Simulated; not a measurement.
**Run report: YHf₂Ge₃, single-point calculation**

- system: YHf₂Ge₃ (P6/mmm, 6 atoms in the cell)
- method: DFT PBE, scalar-relativistic, plane waves, PAW, no spin polarisation

The structure was made by a generator, so it may or may not be a known phase. Figures and captions count atoms from 1; the log counts them from 0 in places.

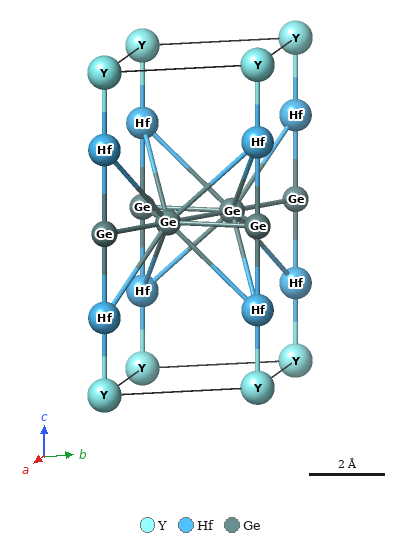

Figure 1. The structure as given in the input (ball-and-stick view of the cell of the calculation, seen slightly off an axis). An atom can appear more than once, as a periodic image.

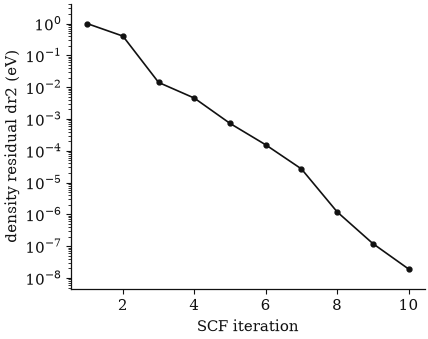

Figure 2. Convergence of the self-consistent field: density residual dr2 against the SCF iteration. The residual falls at every step.

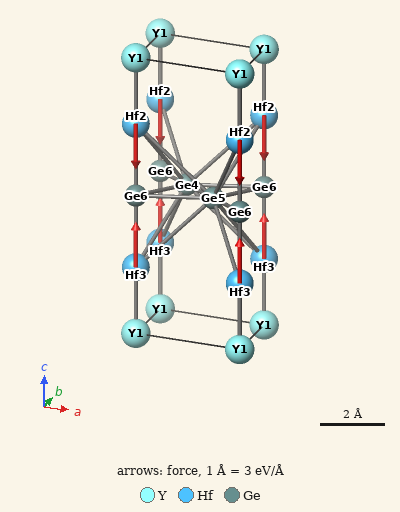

Figure 3. Forces on the atoms as red arrows (ball-and-stick view of the cell of the calculation, seen slightly off an axis; atoms are numbered from 1 in the order of the input). The largest act on Hf2, Hf3 (4.42 eV/Å). The geometry is not a stationary point of this energy.

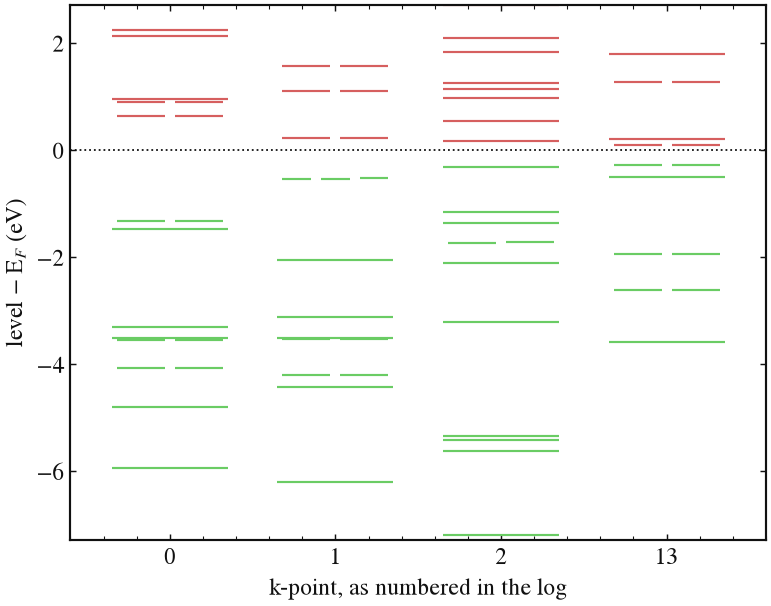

Figure 4. Kohn–Sham levels near the Fermi level (dotted) at the few k-points that the log prints; levels within 0.02 eV of each other stand side by side. The system is metallic on the full mesh.

These pictures come from the run below.

## Input file
```yaml
crystal:
  lattice:
    - [4.30679135, 0.0, 0.0]
    - [-2.15339568, 3.72979072, 0.0]
    - [0.0, 0.0, 8.85823823]
  atoms:
    - { symbol: "Y", position: [0.0, 0.0, 0.0] }
    - { symbol: Hf, position: [0.0, 0.0, 0.75999595] }
    - { symbol: Hf, position: [0.0, 0.0, 0.24000405] }
    - { symbol: Ge, position: [0.33333333, 0.66666667, 0.5] }
    - { symbol: Ge, position: [0.66666667, 0.33333333, 0.5] }
    - { symbol: Ge, position: [0.0, 0.0, 0.5] }
basis:
  ecutwfc: 420
kpoints:
  mp_grid: { grid: [6, 6, 2] }
hamiltonian:
  xc: pbe
scf:
  occupations: { method: gaussian, width: 0.1 }
  lower_state_search: "off"
output:
  forces: true
  stress: true
  eigenvalues: true
```

Run as:
```bash
dft run input.yaml --threads 1 --pin off --max-ram 2560MiB --backend cpu --events-out ev --progress --plain --runs-dir out
```

## What the program printed
```
Engine: dft, x86_64-unknown-linux-gnu
Pseudopotentials: kind: paw
Pseudopotential: Y, paw, valence charge 11, recommended cutoff 420 eV (normal), Y.paw
Pseudopotential: Hf, paw, valence charge 26, recommended cutoff 420 eV (normal), Hf.paw
Pseudopotential: Ge, paw, valence charge 14, recommended cutoff 420 eV (normal), Ge.paw
Functional definition: PBE
  parameter kappa = 0.804
  parameter beta = 0.06672455060314922
  exchange = pbe_x(kappa = kappa, mu = beta*pi^2/3)
  correlation = pbe_c(beta = beta)
Crystal: 6 atoms, lattice volume = 142.294 Å³
Basis set: ecut = 420 eV, 2795 PW (Γ), exchange–correlation on 60×60×120 points (8 copies of the dense FFT grid, shifted against one another)
Bands: 63, of which v1, the nominal top of the filled ones, is band 53 counted from 1 (52 counted from 0)
Symmetry: 24 space group operations
Space group: P6/mmm (ITA 191), of the structure as read, at distance tolerance 5.2e-5 Å
k-points: 14 of 72
Non-local potential: Y, projectors of the file, l = 0: 3, l = 1: 2, l = 2: 2, l = 3: 1
Non-local potential: Hf, projectors of the file, l = 0: 3, l = 1: 2, l = 2: 2, l = 3: 3
Non-local potential: Ge, projectors of the file, l = 0: 2, l = 1: 2, l = 2: 3, l = 3: 1
PAW form: soft (Blöchl's): semilocal exchange-correlation on the pseudo side does not see the compensation charge
PAW one-centre angular grid: Y, 590 points (default); XC on 64 Gauss nodes
PAW one-centre angular grid: Hf, 590 points (default); XC on 64 Gauss nodes
PAW one-centre angular grid: Ge, 590 points (default); XC on 64 Gauss nodes
Initial density: superposition of atomic densities (neutral atoms: chi_scale 0, normalization atom), corrected by the library's trained network
Initial wavefunctions: pseudopotential atomic-orbital guess
Functional: x = pbe(κ = 0.804, μ = 0.2195149727645171), c = pbe(β = 0.06672455060314922)
SCF iter   1: F=—  HF=-48162.734733 eV  |F-HF|=—  |Δ(HF+E_count)|=         —  Δρ=1.23e-2  dr2=9.99e-1  ethr=1.77e-3  ⟨swp⟩=5.7  Hψ=2895  notcnv=0
preconditioner: auto → Kerker (q_TF=auto, 2.594 Å⁻¹)  [metal: Δε(μ)=0.075 eV  Ē_g=17.374 eV  σ=0.100 eV  W_gap=0.38  n_scr=36 (ndim 8)  ℏωp=29.0 eV  f_vac=0.000  D(μ)=5.57/eV (n_scr^D=36)]
SCF iter   2: F=—  HF=-48162.677295 eV  |F-HF|=—  |Δ(HF+E_count)|=   5.74e-2  Δρ=7.00e-3  dr2=4.04e-1  ethr=9.52e-4  ⟨swp⟩=2.0  Hψ=1102  notcnv=0  defer=19
SCF iter   3: F=—  HF=-48162.645185 eV  |F-HF|=—  |Δ(HF+E_count)|=   3.21e-2  Δρ=1.77e-3  dr2=1.41e-2  ethr=3.84e-4  ⟨swp⟩=2.0  Hψ=974  notcnv=0  defer=19
SCF iter   4: F=—  HF=-48162.644026 eV  |F-HF|=—  |Δ(HF+E_count)|=   1.16e-3  Δρ=1.28e-3  dr2=4.54e-3  ethr=1.34e-5  ⟨swp⟩=2.0  Hψ=1576  notcnv=0  defer=19
SCF iter   5: F=—  HF=-48162.642689 eV  |F-HF|=—  |Δ(HF+E_count)|=   1.34e-3  Δρ=4.57e-4  dr2=7.26e-4  ethr=4.33e-6  ⟨swp⟩=2.0  Hψ=1523  notcnv=0  defer=15
automatic band count: iteration 5 solves 62 bands in place of 63: the levels show a gap, and the empty bands left out lie too high to hold charge; the band table lists the bands solved (type scf.n_extra_bands for more)
SCF iter   6: F=—  HF=-48162.642546 eV  |F-HF|=—  |Δ(HF+E_count)|=   1.43e-4  Δρ=2.31e-4  dr2=1.54e-4  ethr=6.92e-7  ⟨swp⟩=2.0  Hψ=1452  notcnv=0  defer=15
SCF iter   7: F=—  HF=-48162.642537 eV  |F-HF|=—  |Δ(HF+E_count)|=   8.55e-6  Δρ=1.06e-4  dr2=2.69e-5  ethr=1.47e-7  ⟨swp⟩=2.0  Hψ=1585  notcnv=0  defer=15
SCF iter   8: F=—  HF=-48162.642398 eV  |F-HF|=—  |Δ(HF+E_count)|=   1.39e-4  Δρ=2.49e-5  dr2=1.20e-6  ethr=2.56e-8  ⟨swp⟩=2.0  Hψ=1563  notcnv=0  defer=24
SCF iter   9: F=—  HF=-48162.642398 eV  |F-HF|=—  |Δ(HF+E_count)|=   1.20e-7  Δρ=8.10e-6  dr2=1.21e-7  ethr=1.14e-9  ⟨swp⟩=2.0  Hψ=1580  notcnv=0  defer=24
SCF iter  10: F=-48162.642398 eV  HF=-48162.642398 eV  |F-HF|=2.97e-8  |Δ(HF+E_count)|=   5.62e-9  Δρ=3.20e-6  dr2=1.92e-8  ethr=9.52e-11  ⟨swp⟩=7.9  Hψ=3396  notcnv=0
SCF 1 converged in 10 iterations: F = -48162.642398 eV  dr2 = 1.92e-8
  greatest PAW one-centre occupation: 0.999 electrons in one spin orbital (limit 2), on the Ge atom at site 5 (counted from 0), in its partial waves of l = 2
SCF converged after 10 iterations
Free energy (F): -48162.642398 eV
Harris-Foulkes:  -48162.642398 eV  (|F-HF|=2.97e-8)
Internal energy: -48162.613864 eV  (E = F + TS)
E sigma→0 (E₀):  -48162.628131 eV
Entropy (-TS):   -0.028534 eV (-4.756 meV/atom)
Fermi energy:    12.416707 eV
--- Per-component energies (eV) ---
  E_band       = -734.490798
  E_kinetic    = 1530.892934
  E_local      = -24170.978303  (includes V_loc(G=0)·N_el)
  E_nonlocal   = -1180.800316
  E_hartree    = 11084.032432
  E_xc         = -1011.576713
  E_vxc        = -940.883080  (∫ρ·V_xc dr)
  E_paw        = -22737.992201  (= ΣΔE_a)
  E_vpaw       = 1859.211258  (= ΣTr[D̂ρ^β])
  E_aug_tail   = 0.001121  (compensation charges beyond the density's cutoff)
  E_ewald      = -11676.192817
  E_smearing   = -0.028534  (= −TS)
  E_closure    = -0.000000  (closes the sum)
  Σ components = -48162.642398   (vs F -48162.642398, Δ=0.00e0)
--- Forces (eV/Å), atoms counted from 1 ---
  atom   1  Y      0.00000000     0.00000000     0.00000000
  atom   2  Hf     0.00000000     0.00000000    -4.41665607
  atom   3  Hf    -0.00000000     0.00000000     4.41665607
  atom   4  Ge     0.00000000    -0.00000000     0.00000000
  atom   5  Ge    -0.00000000     0.00000000     0.00000000
  atom   6  Ge     0.00000000    -0.00000000     0.00000000
  max |Σ_I F_I| component: 4.05e-18 eV/Å
--- Stress (GPa, compression-positive) ---
        9.535687       0.000000       0.000000
        0.000000       9.535687       0.000000
        0.000000       0.000000      63.087300
  P = ⅓ Tr σ = 27.3862 GPa (273.862 kbar)
--- Band table (eV; the first three rows and the last of 14) ---
  k-point 0: bands = ["-50.0119", "-50.0065", "-29.8913", "-20.0231", "-18.8673", "-18.6781", "-18.6781", "-18.6612", "-18.6612", "-12.8618", "-12.8618", "-12.8530", "-12.7551", "-12.7551", "-12.7342", "-12.7342", "-12.6575", "-12.6575", "-12.5867", "-12.5867", "-12.5807", "-12.4253", "-12.4253", "-12.4007", "-9.5312", "-9.5312", "-9.3825", "-2.2058", "0.0332", "0.0334", "0.0381", "0.0381", "0.0393", "0.0570", "0.0570", "0.0920", "0.0920", "0.0933", "0.0933", "0.0938", "0.0938", "0.1190", "6.4791", "7.6067", "8.3407", "8.3407", "8.8738", "8.8738", "8.9042", "9.1000", "10.9454", "11.0960", "11.0960", "13.0501", "13.0501", "13.3104", "13.3104", "13.3740", "14.5430", "14.6527", "15.1770", "15.1770"]
  k-point 1: bands = ["-50.0113", "-50.0071", "-29.8910", "-20.0687", "-18.8011", "-18.6806", "-18.6806", "-18.6586", "-18.6586", "-12.8618", "-12.8618", "-12.8576", "-12.7551", "-12.7551", "-12.7342", "-12.7342", "-12.6576", "-12.6576", "-12.5867", "-12.5867", "-12.5807", "-12.4487", "-12.4255", "-12.4255", "-9.5309", "-9.5309", "-9.3650", "-2.1455", "0.0333", "0.0334", "0.0347", "0.0381", "0.0381", "0.0521", "0.0521", "0.0925", "0.0925", "0.0933", "0.0933", "0.0988", "0.0988", "0.1344", "6.2168", "7.9858", "8.2194", "8.2194", "8.8786", "8.8786", "8.9044", "9.2959", "10.3524", "11.8739", "11.8739", "11.8873", "12.6416", "12.6416", "13.5085", "13.5085", "13.9923", "13.9923", "15.6252", "15.7236"]
  k-point 2: bands = ["-50.0118", "-50.0064", "-29.8904", "-20.0225", "-18.8667", "-18.6831", "-18.6794", "-18.6659", "-18.6624", "-12.8833", "-12.8823", "-12.8409", "-12.7842", "-12.7766", "-12.7472", "-12.7382", "-12.6454", "-12.6439", "-12.6343", "-12.5288", "-12.5050", "-12.4350", "-12.4261", "-12.3930", "-9.5473", "-9.5352", "-9.3808", "-1.9182", "0.0340", "0.0341", "0.0372", "0.0373", "0.0400", "0.0566", "0.0569", "0.0915", "0.0923", "0.0932", "0.0934", "0.0937", "0.0942", "0.1196", "5.2261", "6.7968", "6.9965", "7.0793", "9.2027", "10.2947", "10.6864", "10.6995", "11.0479", "11.2631", "12.1052", "12.5758", "12.9540", "13.3876", "13.5566", "13.6705", "14.2388", "14.5025", "15.1170", "15.5701"]
  k-point 13: bands = ["-50.0109", "-50.0067", "-29.8872", "-20.0654", "-18.7990", "-18.6945", "-18.6945", "-18.6723", "-18.6723", "-13.0213", "-12.9748", "-12.9748", "-12.7522", "-12.7036", "-12.7036", "-12.6269", "-12.6269", "-12.6097", "-12.6004", "-12.4703", "-12.4703", "-12.4700", "-12.4362", "-12.4362", "-9.5760", "-9.5760", "-9.3506", "0.0337", "0.0342", "0.0366", "0.0366", "0.0378", "0.0448", "0.0448", "0.0682", "0.0932", "0.0932", "0.0932", "0.0932", "0.0975", "0.0975", "1.3233", "1.4716", "1.4716", "8.8199", "9.7937", "9.7937", "10.4661", "10.4661", "11.9137", "12.1278", "12.1278", "12.5024", "12.5024", "12.6232", "13.6889", "13.6889", "14.2074", "15.1965", "15.1965", "15.8605", "15.8605"]
```

## Results in brief

```csv
quantity,value
outcome,converged
space group (tolerance 0.01 Å),P6/mmm (191)
electrons treated,105
free energy,−48162.6424 eV
Fermi energy,12.417 eV
gap on the k-point mesh,none (metallic)
pressure,27.39 GPa
largest force (length of the vector),4.417 eV/Å
hardware,"1 thread of Intel Xeon (Granite Rapids), 12 GiB of memory available, shared host"
wall time,5.3 s
peak memory,0.53 GiB
```

## Remarks

Spin–orbit coupling is left out, which matters for Hf.
